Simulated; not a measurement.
**Single-point calculation, with input and output: Ni**

Ni (Fm-3m, 1 atom in the cell), computed with DFT, PBE, all-electron LAPW, scalar-relativistic, spin-polarised.

Figures and captions count atoms from 1; the log counts them from 0 in places.

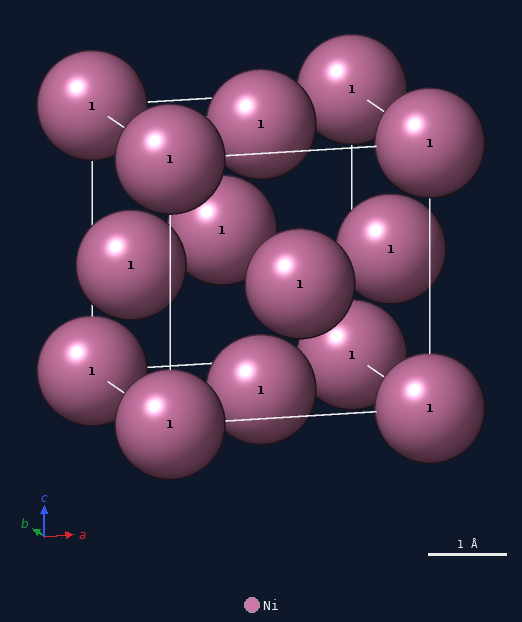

**Figure 1.** The input geometry (spheres-only view of the cell 4 times as large as that of the calculation, set on its symmetry axes, seen slightly off an axis; atoms are numbered from 1 in the order of the input).

**The input**
```yaml
crystal:
  lattice:
    - [0.0, 1.75928375, 1.75928375]
    - [1.75928375, 0.0, 1.75928375]
    - [1.75928375, 1.75928375, 0.0]
  atoms:
    - { symbol: Ni, position: [0.0, 0.0, 0.0], spin: 1.0 }
magnetization:
  spin_polarized: true
kpoints:
  mp_grid: { grid: [25, 25, 25] }
scf:
  occupations: { method: fermi_dirac, width: 0.05 }
hamiltonian:
  xc: pbe
  pseudopotentials: { kind: all_electron, lapw: { basis_error: 0.0005 } }
output:
  forces: true
  stress: true
  eigenvalues: true
```

Launched with:
```bash
dft run input.yaml --threads 4 --pin off --max-ram 10240MiB --backend cpu --events-out ev --progress --plain --runs-dir out
```

**Output**
```
LAPW: plane waves up to 9.369 Å⁻¹, error target 5.0e-4 eV per atom; small_component_spin mean_spin; Ni in spheres of 1.244 Å, 18 of its electrons in bands, Dirac shells [] (how accurate: hamiltonian.pseudopotentials.lapw.basis_error, Limitations)
Engine: dft, aarch64-unknown-linux-gnu
Pseudopotentials: kind: all_electron
Pseudopotential: Ni, LAPW, valence charge 18, lapw/all_electron/scalar/gaussian/Ni, Koelling and Harmon's equation, gaussian nucleus
Functional definition: PBE
  parameter kappa = 0.804
  parameter beta = 0.06672455060314922
  exchange = pbe_x(kappa = kappa, mu = beta*pi^2/3)
  correlation = pbe_c(beta = beta)
Crystal: 1 atoms, lattice volume = 10.890 Å³
Basis set: ecut = 334.4024783820254 eV, 169 PW (Γ), exchange–correlation at level 2
Bands: 14, of which v1, the nominal top of the filled ones, is band 9 counted from 1 (8 counted from 0)
Symmetry: 48 space group operations
Space group: Fm-3m (ITA 225), of the structure as read, at distance tolerance 2.2e-5 Å
Magnetic group: BNS 225.116 (UNI 1618), of the structure as read, at distance tolerance 2.2e-5 Å
k-points: 455 of 15625
Non-local potential: Ni, projectors of the file, none
Initial density: superposition of atomic densities (chi_scale 0.1, normalization cell)
Starting moments: Σ|m| = 1 μB on 1 of 1 site
Initial wavefunctions: plane waves of lowest kinetic energy (no species holds an atomic orbital)
Functional: x = pbe(κ = 0.804, μ = 0.2195149727645171), c = pbe(β = 0.06672455060314922)
iter 1 solved again at ethr=9.58e-6 eV; its pass at ethr=1.00e-1 eV (dr2=1.72e-3 eV) is discarded
SCF iter   1: F=—  HF=-41382.850440 eV  |F-HF|=—  |Δ(HF+E_count)|=         —  Δρ=1.69e-2 (↑1.61e-2 ↓1.69e-2)  dr2=1.73e-3  dr2_m=2.67e-2  M=0.661 μB ∫|m|=0.709 μB  β_m=0.30  ethr=9.58e-6  ⟨swp⟩=4.0  Hψ=105399  notcnv=0
Mixer restart at iter 1: flushing history
preconditioner: auto → none  [metal: Δε(μ)=0.001 eV  Ē_g=16.716 eV  σ=0.050 eV  W_gap=0.00  n_scr=0 (ndim 8)  ℏωp=35.6 eV  f_vac=0.000  D(μ)=1.86/eV (n_scr^D=26)]
SCF iter   2: F=—  HF=-41382.857366 eV  |F-HF|=—  |Δ(HF+E_count)|=   6.93e-3  Δρ=1.21e-2 (↑1.18e-2 ↓1.21e-2)  dr2=6.57e-4  dr2_m=1.40e-2  M=0.652 μB ∫|m|=0.709 μB  β_m=0.65  ethr=9.58e-6  ⟨swp⟩=2.0  Hψ=34037  notcnv=0
SCF iter   3: F=—  HF=-41382.878686 eV  |F-HF|=—  |Δ(HF+E_count)|=   2.13e-2  Δρ=2.08e-3 (↑1.84e-3 ↓2.08e-3)  dr2=5.66e-4  dr2_m=1.02e-4  M=0.625 μB ∫|m|=0.710 μB  β_m=0.48  ethr=3.65e-6  ⟨swp⟩=3.0  Hψ=41272  notcnv=0
iter 4 solved again at ethr=5.86e-8 eV; its pass at ethr=3.14e-6 eV (dr2=1.06e-5 eV) is discarded
SCF iter   4: F=—  HF=-41382.866247 eV  |F-HF|=—  |Δ(HF+E_count)|=   1.24e-2  Δρ=5.00e-4 (↑1.35e-4 ↓5.00e-4)  dr2=1.06e-5  dr2_m=8.97e-6  M=0.633 μB ∫|m|=0.719 μB  β_m=0.74  ethr=5.86e-8  ⟨swp⟩=2.3  Hψ=60090  notcnv=0
SCF iter   5: F=—  HF=-41382.866507 eV  |F-HF|=—  |Δ(HF+E_count)|=         —  Δρ=2.00e-4 (↑1.48e-4 ↓2.00e-4)  dr2=2.82e-7  dr2_m=2.89e-6  M=0.633 μB ∫|m|=0.722 μB  β_m=0.87  ethr=5.86e-8  ⟨swp⟩=2.7  Hψ=35149  notcnv=0
the basis was enlarged: its passes take 1.3 MiB over the memory plan, 4 of 4 planned eigensolver slots
SCF iter   6: F=—  HF=-41382.866616 eV  |F-HF|=—  |Δ(HF+E_count)|=   1.08e-4  Δρ=2.33e-5 (↑2.33e-5 ↓2.06e-5)  dr2=2.16e-8  dr2_m=3.20e-8  M=0.634 μB ∫|m|=0.726 μB  β_m=0.85  ethr=1.56e-9  ⟨swp⟩=3.8  Hψ=40317  notcnv=0
SCF iter   7: F=—  HF=-41382.866614 eV  |F-HF|=—  |Δ(HF+E_count)|=   2.06e-6  Δρ=1.03e-5 (↑6.33e-6 ↓1.03e-5)  dr2=1.70e-9  dr2_m=6.55e-9  M=0.634 μB ∫|m|=0.726 μB  β_m=0.92  ethr=1.20e-10  ⟨swp⟩=3.0  Hψ=38103  notcnv=0
SCF iter   8: F=—  HF=-41382.866614 eV  |F-HF|=—  |Δ(HF+E_count)|=   6.25e-7  Δρ=8.99e-7 (↑7.25e-7 ↓8.99e-7)  dr2=5.04e-12  dr2_m=6.47e-11  M=0.634 μB ∫|m|=0.726 μB  β_m=0.96  ethr=9.45e-12  ⟨swp⟩=3.1  Hψ=39075  notcnv=0
SCF iter   9: F=-41382.866614 eV  HF=-41382.866614 eV  |F-HF|=5.09e-11  |Δ(HF+E_count)|=   2.79e-9  Δρ=8.28e-8 (↑8.28e-8 ↓7.44e-8)  dr2=3.34e-13  dr2_m=4.38e-13  M=0.634 μB ∫|m|=0.726 μB  ethr=1.00e-12  ⟨swp⟩=3.0  Hψ=36393  notcnv=0
SCF 1 converged in 9 iterations: F = -41382.866614 eV  dr2 = 3.34e-13
SCF converged after 9 iterations
Magnetization: 0.6337 μB (9.3169 up, 8.6831 down)
Absolute magnetization: 0.7262 μB (∫|ρ↑−ρ↓|)
Spin contamination: 0.0071 ħ² per cell (⟨S²⟩ above its minimum at these occupations)
Per-site moments (μB) at R_I (Å): [(0.658483720711498, 1.2440014511192292)]
Free energy (F): -41382.866614 eV
Harris-Foulkes:  -41382.866614 eV  (|F-HF|=5.09e-11)
Internal energy: -41382.852705 eV  (E = F + TS)
E sigma→0 (E₀):  -41382.859660 eV
Entropy (-TS):   -0.013909 eV (-13.909 meV/atom)
Fermi energy:    18.290678 eV
--- Per-component energies (eV) ---
  E_band       = -282.447118
  E_kinetic    = 42045.524808
  E_xc         = -1730.798726
  E_electrostatic = -81697.578787  (all electrons and nuclei)
  E_smearing   = -0.013909  (= −TS)
  E_closure    = 0.000000  (closes the sum)
  E_atoms      = -41375.755904  (free atoms, spherical and without spin; not in F)
  Σ components = -41382.866614   (vs F -41382.866614, Δ=0.00e0)
  Basis errors (estimates in eV, not in F): energy 1.1e-4 per atom: plane waves 8.6e-5 (6.3e-5 summed), levels above the bands 1.9e-203, relativity 7.2e-9, radial functions 2.4e-5, core shells 4.9e-10; eigenvalues (radial functions only) 2.2e-6; not estimated: angular momenta, meshes, grids; target (lapw.basis_error) 5.0e-4; muffin-tin radii Ni 1.244 Å
--- Forces (eV/Å), atoms counted from 1 ---
  atom   1  Ni     0.00000000     0.00000000     0.00000000
  max |Σ_I F_I| component: 2.88e-32 eV/Å
--- Stress (GPa, compression-positive) ---
       -0.019895       0.000000       0.000000
        0.000000      -0.019895       0.000000
        0.000000       0.000000      -0.019895
  P = ⅓ Tr σ = -0.0199 GPa (-0.199 kbar)
--- Band table (eV; the first three rows and the last of 910) ---
  k-point 0 ↑: bands = ["-85.3926", "-45.6484", "-45.6484", "-45.6484", "9.1721", "15.8218", "15.8218", "15.8218", "17.0183", "17.0183", "41.7512", "45.6630", "45.6630", "45.6630"]
  k-point 1 ↑: bands = ["-85.3921", "-45.6519", "-45.6489", "-45.6489", "9.2348", "15.8051", "15.8361", "15.8361", "17.0120", "17.0120", "41.5755", "44.6473", "45.4824", "45.4824"]
  k-point 2 ↑: bands = ["-85.3906", "-45.6620", "-45.6504", "-45.6504", "9.4218", "15.7578", "15.8765", "15.8765", "16.9956", "16.9956", "40.7656", "43.4070", "45.0820", "45.0820"]
  k-point 454 ↓: bands = ["-84.4999", "-44.9739", "-44.9649", "-44.9054", "14.8668", "15.7056", "15.8759", "17.5173", "18.6800", "25.5628", "26.4391", "28.5250", "29.5235", "47.8268"]
```

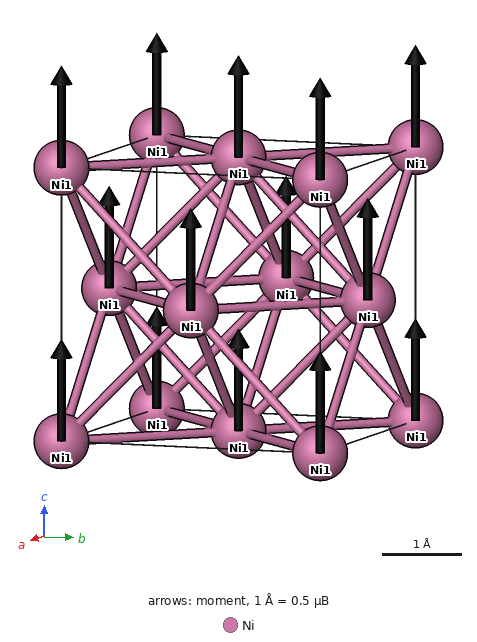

**Figure 2.** Magnetic moments of the sites as black arrows (ball-and-stick view of the cell 4 times as large as that of the calculation, set on its symmetry axes, seen slightly off an axis; atoms are numbered from 1 in the order of the input); small moments hardly show. The run is collinear, so the axis drawn is arbitrary. Site moments: Ni1 (0.66 μB). They are counted near the atoms and needn't add up to the moment of the cell.

**Key numbers**

```csv
quantity,value
outcome,converged
space group (tolerance 0.01 Å),Fm-3m (225)
electrons in bands (core shells apart),18
free energy,−41382.8666 eV
Fermi energy,18.291 eV
net moment of the cell,0.63 μB
integrated absolute moment,0.73 μB
pressure,−0.02 GPa
largest force (length of the vector),under 0.001 eV/Å
hardware,"4 threads of Arm Neoverse V1, 24 GiB of memory available, shared host"
wall time,29 s (CPU time 99 s)
peak memory,0.8 GiB
```
